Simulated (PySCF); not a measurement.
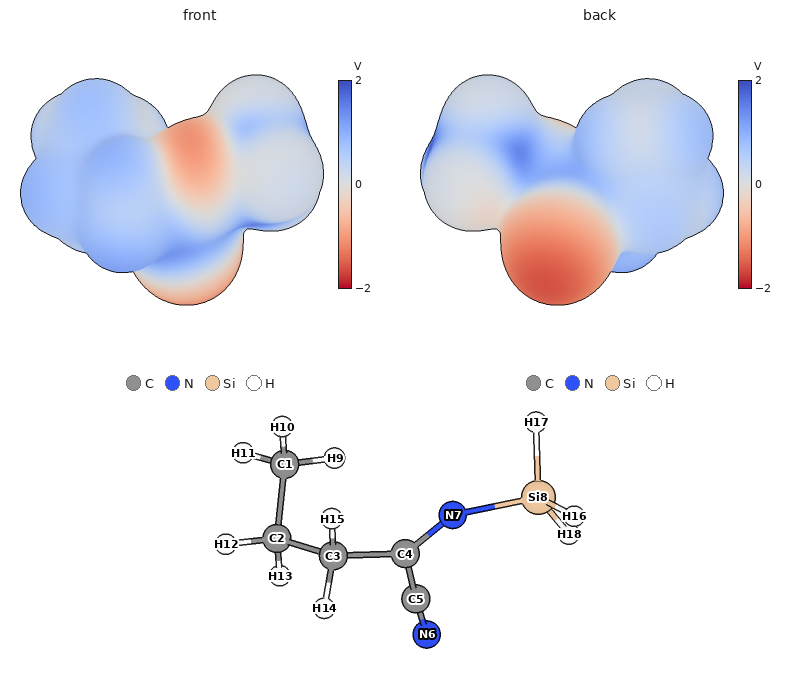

Figure 1: C5H10N2Si (SMILES CCC/C(C#N)=N/[SiH3]). The molecular electrostatic potential painted on the density surface at 0.002 e/bohr³, seen from the front and from behind; the colour scale runs from red (negative) to blue (positive). The bare structure is drawn below in the same view.

Geometry: GFN2-xTB.

All numbers below come from CAM-B3LYP/def2-SVPD, SCF density, gas phase in PySCF 2.14.0.

Input

```
{"job": {"kind": "uv", "xc": "CAM-B3LYP", "basis": "def2-SVPD", "nstates": 8, "ntriplets": 3}, "charge": 0, "multiplicity": 1}
C     -1.991928     0.908922    -0.471812
C     -1.895929    -0.586323    -0.194992
C     -0.752457    -0.911809     0.772963
C      0.584875    -0.540872     0.199405
C      0.900825    -1.148866    -1.060847
N      1.196292    -1.619626    -2.063550
N      1.369674     0.244575     0.789938
Si     2.924493     0.909410     0.477234
H     -1.082116     1.272088    -0.945428
H     -2.138329     1.460988     0.453986
H     -2.828844     1.118164    -1.133599
H     -2.832262    -0.937602     0.243435
H     -1.742981    -1.124031    -1.134053
H     -0.751551    -1.986658     0.978460
H     -0.880548    -0.373442     1.713255
H      3.686265     0.454265     1.636993
H      2.636953     2.341481     0.497378
H      3.588809     0.525653    -0.770424
```

Launched as:

```sh
OMP_NUM_THREADS=1 python probes_run.py task.json out
```

Describe the electrostatic potential map.

The most negative region (about −1.6 V) lies over N6, the most positive (about +1.5 V) over Si8. N6 is a likely acceptor of a hydrogen bond.

How polar is the molecule by this calculation?

Its dipole moment is 2.42 D.

Timing: the TDDFT CAM-B3LYP/def2-SVPD run behind this (18 atoms in its input) took 1.9 min of wall time on one thread of Intel Xeon at 2.7 GHz, with a peak memory of 1.1 GiB. The host was shared with other jobs.
